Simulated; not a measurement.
**BN (honeycomb monolayer): the G0W0 gap against the k mesh**

How dense a mesh does GW need for BN (honeycomb monolayer), and how does the time grow?

Main program and level: unnamed code; G0W0 on PBE, plane waves, PAW.

### Step 1. The starting structure

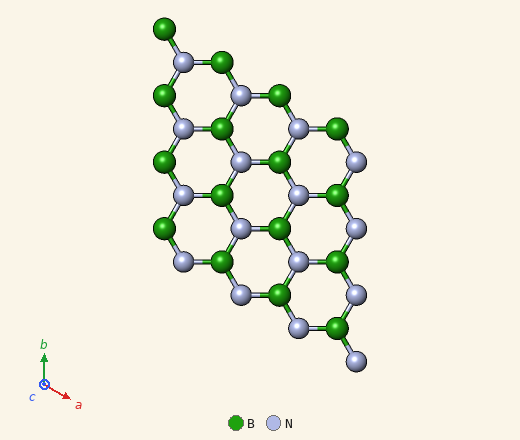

The cell as given, from above (boron green, nitrogen light blue). 4×4×1 cells are drawn.

The cell holds 2 atoms: 1 B and 1 N. Cell: a = 2.512 Å, b = 2.512 Å, c = 23.200 Å, α = 90.0°, β = 90.0°, γ = 120.0°. Vacuum lies along c.

The structure was relaxed with PBE. The runs that relaxed it are not among those shown. The default PAW set here is soft_2. Its files were made with PBE. The Coulomb interaction is cut off across the vacuum.

### Step 2. The 3×3×1 mesh

G0W0 replaces the xc potential by the self-energy, built once from these orbitals. Only a window of levels is corrected, while the sums run over the empty bands that the input names.

input.yaml reads:

```yaml
crystal:
  lattice:
    - [2.511967239, 0.0, 0.0]
    - [-1.2559836195, 2.1754274424, 0.0]
    - [0.0, 0.0, 23.2]
  atoms:
    - { symbol: B, position: [0.3333333333, 0.6666666667, 0.4999995867] }
    - { symbol: "N", position: [0.6666666667, 0.3333333333, 0.5000004133] }
  periodic: [true, true, false]
kpoints:
  mp_grid: { grid: [3, 3, 1] }
hamiltonian:
  xc: pbe
scf:
  occupations: { method: fixed }
gw:
  n_empty_bands: 154
  ecut_chi: 66.0
  qp_bands: [v2, c2]
  qp_kpoints: band_edges
  screening: { model: contour_deformation }
```

Command:

```bash
$ dft run input.yaml --threads 3 --pin off --max-ram 92160MiB --backend cuda --events-out ev --progress --plain --runs-dir out --devices 1 --max-vram 13GiB
```

Numbers of over 12 decimals in the logs are rounded to 6 here.

The program printed:

```text
Warning: the atoms were moved onto the symmetric positions of the space group found under crystal.symmetry.tolerance 1.0e-5 (fractional; no operation is sought that the atoms, as they stand in a round, miss by more than twice it, and no atom is moved by as much as it), and the run uses the moved positions. Before a round's move an operation carried an atom to 1.92e-5 Å from where it should land, the largest such dist [...]
GPUs: using 1 of 1 available (devices: 1).
Engine: dft, x86_64-unknown-linux-gnu
Pseudopotentials: kind: paw
Pseudopotential: B, paw, valence charge 3, recommended cutoff 420 eV (normal), B.paw
Pseudopotential: N, paw, valence charge 5, recommended cutoff 420 eV (normal), N.paw
Functional definition: PBE
  parameter kappa = 0.804
  parameter beta = 0.066725
  exchange = pbe_x(kappa = kappa, mu = beta*pi^2/3)
  correlation = pbe_c(beta = beta)
device memory: the entry about to start is reckoned to put 0.9 GiB on a device that reports 54.2 GiB free (of which the cap on the GPU budget leaves the run 13.0 GiB)
GPU FFT provider: cuFFT
GPU libraries: cuBLAS 13.8.2, cuFFT 12.4.0, cuSOLVER 12.3.4
Crystal: 2 atoms, lattice volume = 126.779 Å³
Basis set: ecut = 420 eV, 2471 PW (Γ)
Bands: 8, of which v1, the nominal top of the filled ones, is band 4 counted from 1 (3 counted from 0)
Symmetry: 12 space group operations
Space group: P-6m2 (ITA 187), of the structure as read, at distance tolerance 5.0e-5 Å
k-points: 3 of 9 (time reversal used)
Non-local potential: B, projectors of the file, l = 0: 2, l = 1: 2, l = 2: 1
Non-local potential: N, projectors of the file, l = 0: 2, l = 1: 2, l = 2: 1
PAW form: soft (Blöchl's): semilocal exchange-correlation on the pseudo side does not see the compensation charge
PAW one-centre angular grid: B, 110 points (default); XC on 64 Gauss nodes
PAW one-centre angular grid: N, 110 points (default); XC on 64 Gauss nodes
Initial density: superposition of atomic densities (neutral atoms: chi_scale 0, normalization atom), corrected by the library's trained network
Initial wavefunctions: pseudopotential atomic-orbital guess
GPU buffer pool allocated for 51840 grid points (all kernels)
GPU transforms: local potential and band sums: pruned to the plane-wave sphere, on 18×18×160
Functional: x = pbe(κ = 0.804, μ = 0.219515), c = pbe(β = 0.066725)
SCF iter   1: F=—  HF=-542.325575 eV  |F-HF|=—  |Δ(HF+E_count)|=         —  Δρ=2.28e-3  dr2=2.91e-3  ethr=1.77e-3  ⟨swp⟩=5.3  Hψ=166  notcnv=0  defer=6
preconditioner: auto → none  [insulator: Δε(μ)=4.567 eV  Ē_g=15.791 eV  n_scr=12 (ndim 8)  ℏωp=9.3 eV  f_vac=0.814  ε∞_Penn≈1.3]
SCF iter   2: F=—  HF=-542.326378 eV  |F-HF|=—  |Δ(HF+E_count)|=   8.03e-4  Δρ=1.21e-3  dr2=6.46e-4  ethr=3.64e-5  ⟨swp⟩=3.0  Hψ=72  notcnv=0  defer=6
SCF iter   3: F=—  HF=-542.326596 eV  |F-HF|=—  |Δ(HF+E_count)|=   2.19e-4  Δρ=4.71e-4  dr2=1.29e-4  ethr=8.08e-6  ⟨swp⟩=4.3  Hψ=52  notcnv=0  defer=6
SCF iter   4: F=—  HF=-542.326661 eV  |F-HF|=—  |Δ(HF+E_count)|=   6.53e-5  Δρ=3.44e-5  dr2=1.04e-6  ethr=1.61e-6  ⟨swp⟩=3.0  Hψ=45  notcnv=0  defer=6
iter 5 did not close the SCF: its close was put off for the readings that it lacked (scf_convergence_deferred on its scf_iter line)
SCF iter   5: F=-542.326662 eV  HF=-542.326662 eV  |F-HF|=2.73e-7  |Δ(HF+E_count)|=   7.66e-8  Δρ=8.78e-6  dr2=4.39e-8  ethr=1.30e-8  ⟨swp⟩=2.3  Hψ=37  notcnv=0  defer=6
SCF iter   6: F=-542.326662 eV  HF=-542.326662 eV  |F-HF|=7.11e-9  |Δ(HF+E_count)|=   2.74e-7  Δρ=1.75e-6  dr2=1.25e-9  ethr=5.49e-10  ⟨swp⟩=8.7  Hψ=190  notcnv=0
SCF 1 converged in 6 iterations: F = -542.326662 eV  dr2 = 1.25e-9
[...]
device memory: the entry about to start is reckoned to put 1.4 GiB on a device that reports 49.6 GiB free (of which the cap on the GPU budget leaves the run 13.0 GiB)
NSCF: frozen V_eff on 3 k-points
[...]
device memory: the entry about to start is reckoned to put 4.1 GiB on a device that reports 49.5 GiB free (of which the cap on the GPU budget leaves the run 13.0 GiB)
NSCF: frozen V_eff on 3 k-points
G₀W₀ screening: q 1/3
[... further progress lines ...]
device memory: the entry about to start is reckoned to put 0.3 GiB on a device that reports 48.4 GiB free (of which the cap on the GPU budget leaves the run 13.0 GiB)
NSCF: frozen V_eff on 1 k-points
SCF converged after 6 iterations
Free energy (F): -542.326662 eV
Harris-Foulkes:  -542.326662 eV  (|F-HF|=7.11e-9)
Internal energy: -542.326662 eV  (E = F + TS)
E sigma→0 (E₀):  -542.326662 eV
Fermi energy:    -5.775381 eV
--- Per-component energies (eV) ---
  E_band       = -103.089715
  E_kinetic    = 183.226027
  E_local      = -5821.048918  (includes V_loc(G=0)·N_el)
  E_nonlocal   = 57.504488
  E_hartree    = 2807.057069
  E_xc         = -91.945619
  E_vxc        = -114.037370  (∫ρ·V_xc dr)
  E_paw        = -206.826091  (= ΣΔE_a)
  E_vpaw       = -22.848162  (= ΣTr[D̂ρ^β])
  E_aug_tail   = 0.000101  (compensation charges beyond the density's cutoff)
  E_ewald      = 2529.706282
  E_smearing   = -0.000000  (= −TS)
  E_closure    = 0.000000  (closes the sum)
  Σ components = -542.326662   (vs F -542.326662, Δ=0.00e0)
--- Band table (eV) ---
  k-point 0: bands = ["-23.3986", "-11.0020", "-7.1251", "-7.1251", "-1.1271 (-1.1273°)", "-0.2282 (-0.2426°)", "0.4834", "0.7697"]
  k-point 1: bands = ["-21.4681", "-12.6451", "-9.3578", "-8.3600", "1.2125", "2.2140 (2.2139°)", "3.4709", "3.9188"]
  k-point 2: bands = ["-19.7594", "-13.6515", "-12.9473", "-5.7754", "-1.1559", "6.5171", "7.4822", "8.7524"]
  ° read free of the cell's end (the report's vacuum.weakly_bound_levels)
--- G₀W₀: contour deformation, 5 samples at zero and on the imaginary axis and 1 off it, 9 q-points, 154 empty bands' worth ---
  eigenvalues of the whole cell's RPA ε∞ on this k-mesh (on a slab, of 1 + 4πα/V) = 1.0832, 1.6373, 1.6373; static W/v taken at q = 0 is 0.720212
  gw.qp_kpoints: band_edges: 3 of 3 stored k-points solved, in 1 pass; an edge of the gap read off the rows below is read off those points alone
    ik  band        ε_KS         Σx   Σc(E_QP)       V_xc       Z   E_QP_lin       E_QP  E_QP is
     0     3     -7.1251   -23.9363     3.8645   -19.1561  0.7719    -8.0583    -8.0407  root
     0     4     -7.1251   -23.9363     3.8645   -19.1561  0.7719    -8.0583    -8.0407  root
     0     5     -1.1271    -1.5427    -1.8412    -3.8369  0.8894    -0.6716    -0.6740  root
     0     6     -0.2282    -0.5905    -0.9545    -1.7931  0.9304     0.0204     0.0199  root
     1     3     -9.3578   -23.5683     4.2744   -18.2293  0.7578   -10.4494   -10.4223  root
     1     4     -8.3600   -18.8472     3.0876   -14.5903  0.7605    -9.5637    -9.5293  root
     1     5      1.2125    -7.0279    -3.9566   -12.5954  0.7905     2.8858     2.8235  root
     1     6      2.2140    -2.1149    -2.2916    -5.0683  0.8686     2.8823     2.8758  root
     2     3    -12.9473   -23.8152     5.1499   -17.2847  0.7247   -14.3839   -14.3279  root
     2     4     -5.7754   -20.8661     2.8446   -17.1566  0.7733    -6.6548    -6.6402  root
     2     5     -1.1559    -5.7505    -4.2389   -11.4266  0.7946     0.3256     0.2813  root
     2     6      6.5171    -2.4788    -3.4753    -6.7928  0.8229     7.3696     7.3558  root
```

Wall time 6.4 s (1 × NVIDIA H100 80GB HBM3 (shared by 6 runs) with 3 threads of AMD EPYC 7R13 (Zen 3), shared host); peak memory 1 GiB.

This step gave:

* bands summed: 158
* plane waves in the screening matrix: 169
* q-points in the mesh: 9
* G0W0 gap on the mesh: 5.966 eV
* k of the valence top: 0.3333, 0.3333, 0
* k of the conduction bottom: 0, 0, 0
* starting gap on the mesh: 4.619 eV
* Z at the valence top: 0.7733
* Z at the conduction bottom: 0.8894
* least direct G0W0 gap on the computed points: 6.921 eV

The gap on the mesh goes from 4.62 eV to 5.97 eV, a correction of +1.35 eV, though a band edge has moved to another state.

### Step 3. The 6×6×1 mesh

A second mesh at equal bands and cutoff isolates the sampling error.

Changes to input.yaml since step 2:

```diff
@@ -10,3 +10,3 @@
 kpoints:
-  mp_grid: { grid: [3, 3, 1] }
+  mp_grid: { grid: [6, 6, 1] }
 hamiltonian:
```

The program printed:

```text
[...]
GPUs: using 1 of 1 available (devices: 1).
[...]
GPU FFT provider: cuFFT
GPU libraries: cuBLAS 13.8.2, cuFFT 12.4.0, cuSOLVER 12.3.4
Crystal: 2 atoms, lattice volume = 126.779 Å³
Basis set: ecut = 420 eV, 2471 PW (Γ)
Bands: 8, of which v1, the nominal top of the filled ones, is band 4 counted from 1 (3 counted from 0)
[... 1 set-up line as in the run before ...]
[...]
k-points: 7 of 36 (time reversal used)
[...]
GPU buffer pool allocated for 51840 grid points (all kernels)
[...]
SCF iter   1: F=—  HF=-542.426093 eV  |F-HF|=—  |Δ(HF+E_count)|=         —  Δρ=1.71e-3  dr2=1.67e-3  ethr=1.77e-3  ⟨swp⟩=6.0  Hψ=399  notcnv=0  defer=14
[...]
SCF iter   7: F=-542.427187 eV  HF=-542.427187 eV  |F-HF|=6.22e-11  |Δ(HF+E_count)|=   2.33e-8  Δρ=5.69e-7  dr2=1.97e-10  ethr=2.02e-10  ⟨swp⟩=5.9  Hψ=318  notcnv=0
SCF 1 converged in 7 iterations: F = -542.427187 eV  dr2 = 1.97e-10
[...]
0     3     -7.1713   -23.6031     3.3974   -19.1550  0.7992    -8.2371    -8.2219  root
     0     4     -7.1713   -23.6031     3.3974   -19.1550  0.7992    -8.2371    -8.2219  root
     0     5     -1.1242    -1.4726    -1.7373    -3.8385  0.9033    -0.4922    -0.4956  root
     0     6     -0.2293    -0.5873    -0.8820    -1.7868  0.9403     0.0888     0.0882  root
     1     3     -9.1332   -23.5259     3.8301   -18.4389  0.7815   -10.4188   -10.3902  root
     1     4     -8.0506   -23.4105     3.5679   -18.7157  0.7926    -9.1968    -9.1775  root
     1     5     -0.2352    -1.4461    -1.7570    -3.8495  0.9012     0.4150     0.4112  root
     1     6      0.6051    -0.7909    -0.9785    -2.1569  0.9337     0.9935     0.9925  root
[...]
6     3    -12.9751   -23.8989     5.0640   -17.2979  0.7320   -14.5826   -14.5121  root
     6     4     -5.8206   -20.6087     2.4512   -17.1724  0.7942    -6.8187    -6.8056  root
     6     5     -1.1548    -6.0508    -3.8158   -11.4591  0.8159     0.4750     0.4378  root
     6     6      6.5313    -2.4714    -3.2397    -6.7880  0.8760     7.5185     7.6082  root
[key lines of the parts left out:]
SCF converged after 7 iterations
Free energy (F): -542.427187 eV
Fermi energy:    -5.820562 eV
```

Elapsed: 14 s, on 1 × NVIDIA H100 80GB HBM3 (shared by 6 runs) with 3 threads; peak memory 1.1 GiB.

Numbers from this step:

* bands summed: 158
* plane waves in the screening matrix: 169
* q-points in the mesh: 36
* G0W0 gap on the mesh: 6.310 eV
* k of the valence top: 0.3333, 0.3333, 0
* k of the conduction bottom: 0, 0, 0
* starting gap on the mesh: 4.666 eV
* Z at the valence top: 0.7942
* Z at the conduction bottom: 0.9033
* least direct G0W0 gap on the computed points: 7.243 eV

Against the run with 3×3×1 mesh, 154 empty bands, screening to 66 eV, the gap moves by +0.34 eV, while the start moved by +0.05 eV.

### Step 4. The 12×12×1 mesh

Changes to input.yaml since step 3:

```diff
@@ -10,3 +10,3 @@
 kpoints:
-  mp_grid: { grid: [6, 6, 1] }
+  mp_grid: { grid: [12, 12, 1] }
 hamiltonian:
```

The program printed:

```text
[...]
GPUs: using 1 of 1 available (devices: 1).
[...]
GPU FFT provider: cuFFT
GPU libraries: cuBLAS 13.8.2, cuFFT 12.4.0, cuSOLVER 12.3.4
Crystal: 2 atoms, lattice volume = 126.779 Å³
Basis set: ecut = 420 eV, 2471 PW (Γ)
Bands: 8, of which v1, the nominal top of the filled ones, is band 4 counted from 1 (3 counted from 0)
[... 1 set-up line as in the run before ...]
[...]
1     6     -0.0183    -0.6212    -0.8966    -1.8508  0.9396     0.3153     0.3146  root
[...]
18     3    -12.9750   -23.9031     5.0598   -17.2978  0.7318   -14.5900   -14.5205  root
    18     4     -5.8202   -20.5653     2.4183   -17.1727  0.7960    -6.8066    -6.7944  root
    18     5     -1.1547    -6.0936    -3.7765   -11.4590  0.8176     0.4697     0.4343  root
    18     6      6.5316    -2.4712    -3.2500    -6.7877  0.9277     7.6477     7.5982  root
[key lines of the parts left out:]
SCF converged after 7 iterations
Free energy (F): -542.427418 eV
Fermi energy:    -5.820179 eV
```

Elapsed: 34 s, on 1 × NVIDIA H100 80GB HBM3 (shared by 6 runs) with 3 threads; peak memory 1.2 GiB.

Numbers from this step:

* bands summed: 158
* plane waves in the screening matrix: 169
* G0W0 gap on the mesh: 6.311 eV
* k of the valence top: 0.3333, 0.3333, 0
* k of the conduction bottom: 0, 0, 0
* starting gap on the mesh: 4.665 eV
* least direct G0W0 gap on the computed points: 7.229 eV

Against the run with 6×6×1 mesh, 154 empty bands, screening to 66 eV, the gap moves by +0.001 eV.

### Step 5. The 18×18×1 mesh

Changes to input.yaml since step 4:

```diff
@@ -10,3 +10,3 @@
 kpoints:
-  mp_grid: { grid: [12, 12, 1] }
+  mp_grid: { grid: [18, 18, 1] }
 hamiltonian:
```

The program printed:

```text
[...]
GPUs: using 1 of 1 available (devices: 1).
[...]
GPU FFT provider: cuFFT
GPU libraries: cuBLAS 13.8.2, cuFFT 12.4.0, cuSOLVER 12.3.4
Crystal: 2 atoms, lattice volume = 126.779 Å³
Basis set: ecut = 420 eV, 2471 PW (Γ)
Bands: 8, of which v1, the nominal top of the filled ones, is band 4 counted from 1 (3 counted from 0)
[... 1 set-up line as in the run before ...]
[...]
1     6     -0.1354    -0.6014    -0.8862    -1.8136  0.9403     0.1912     0.1906  root
[...]
36     3    -12.9750   -23.9035     5.0559   -17.2978  0.7313   -14.5912   -14.5249  root
    36     4     -5.8202   -20.5604     2.4148   -17.1727  0.7961    -6.8052    -6.7931  root
    36     5     -1.1547    -6.0981    -3.7740   -11.4591  0.8178     0.4674     0.4322  root
    36     6      6.5316    -2.4714    -3.2555    -6.7877  0.8892     7.5906     7.5924  root
[key lines of the parts left out:]
SCF converged after 7 iterations
Free energy (F): -542.427359 eV
Fermi energy:    -5.820187 eV
```

Elapsed: 66 s, on 1 × NVIDIA H100 80GB HBM3 (shared by 6 runs) with 3 threads; peak memory 1.5 GiB; 2 min of CPU time.

This step gave:

- bands summed: 158
- plane waves in the screening matrix: 169
- G0W0 gap on the mesh: 6.311 eV
- k of the valence top: 0.3333, 0.3333, 0
- k of the conduction bottom: 0, 0, 0
- starting gap on the mesh: 4.665 eV
- least direct G0W0 gap on the computed points: 7.225 eV

Against the run with 12×12×1 mesh, 154 empty bands, screening to 66 eV, the gap moves by −0.0001 eV.

### Step 6. The meshes together

Times are wall times on 1 × NVIDIA H100 80GB HBM3 (shared by 6 runs) with 3 threads of AMD EPYC 7R13 (Zen 3), shared host, good to a factor of about two.

| mesh | points | irreducible | start (eV) | G0W0 (eV) | shift (eV) | mean of 1 + 4πα/V (set by the cell height) | time |
| --- | --- | --- | --- | --- | --- | --- | --- |
| 3×3×1 | 9 | 3 | 4.619 | 5.966 | +1.347 | 1.45 | 6.4 s |
| 6×6×1 | 36 | 7 | 4.666 | 6.310 | +1.644 | 1.37 | 14 s |
| 12×12×1 | 144 | 19 | 4.665 | 6.311 | +1.646 | 1.38 | 34 s |
| 18×18×1 | 324 | 37 | 4.665 | 6.311 | +1.646 | 1.38 | 66 s |

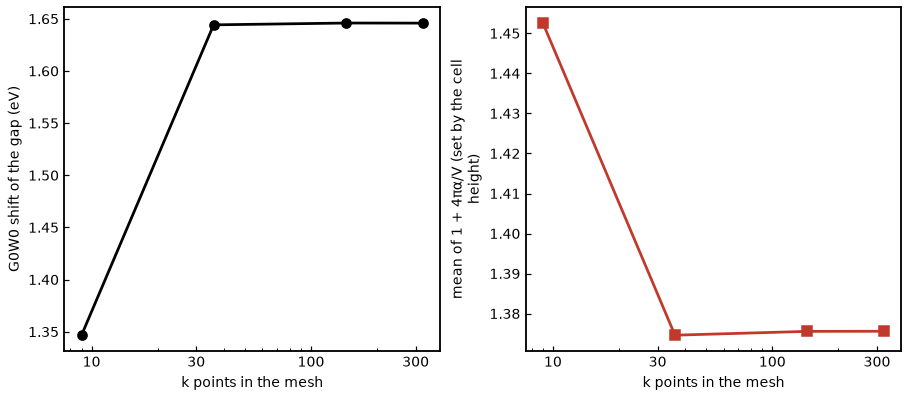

Shift and screening against the mesh.

### Step 7. Outcome

```yaml
3x3x1: 5.966 eV (shift +1.347)
6x6x1: 6.310 eV (shift +1.644)
12x12x1: 6.311 eV (shift +1.646)
18x18x1: 6.311 eV (shift +1.646)
settings: PBE start, 154 empty bands, 66 eV
```

What this shows: The shift is +1.35 eV on 3×3×1 and +1.65 eV on 18×18×1; the last step moves it by −0.0001 eV. The mean of 1 + 4πα/V (set by the cell height) ranges from 1.37 to 1.45 and ends at 1.38. On 18×18×1 the states that bound the G0W0 gap lie 4.696 eV apart in the start, so part of the shift is a change of edge. From 9 to 324 points the time grows 10-fold. Bands and cutoff are modest here, so the values stand off the basis limit.

[Paths, hosts, dates, memory and timing lines, banners, echoed tables and standing remarks are left out of the program output.]

[Logs are printed without paths, hosts, clocks, repeated set-up lines and the standing remarks that a program may print on its own settings, such as how far it seeks lower states.]

[Runs of the session that timed out or met a known fault of the program may be left out.]

[Cells called generated may have been cut or substituted from an entry of the Crystallography Open Database or the Materials Project.]

[Hosts, paths, dates, database ids (printed as entryN), source tags and the programs' standing remarks are cut or masked in the printed files.]
